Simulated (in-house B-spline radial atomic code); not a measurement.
The Si⁻ ion in the configuration [Ne] 3s2 3p3 (high spin). Level of theory: non-relativistic CAM-B3LYP, spin-polarised, spherical density, exact exchange averaged over the configuration, point nucleus, basis-set limit. Computed with an in-house B-spline radial code.

Wanted: the number of electrons inside radius r (solid) and the radial density 4πr²ρ (dashed).

The count levels off at 15 electrons. Half of them lie within 0.620 bohr, 90 % within 3.26 bohr and 99 % within 6.62 bohr. The radial density has minima at 0.20 and 1.3 bohr, where the count stands at 2.2 and 10.3; these part the shells that the density resolves.

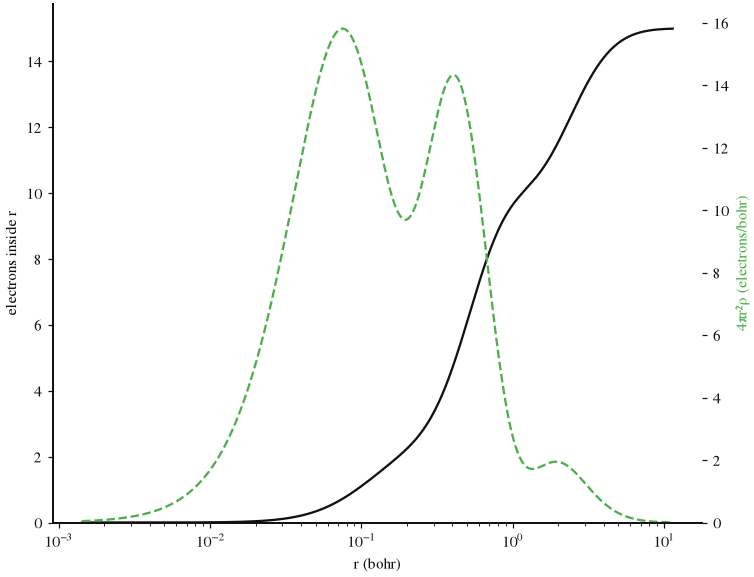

Cost: the run behind this took 1 s of wall time on one thread (processor not recorded).
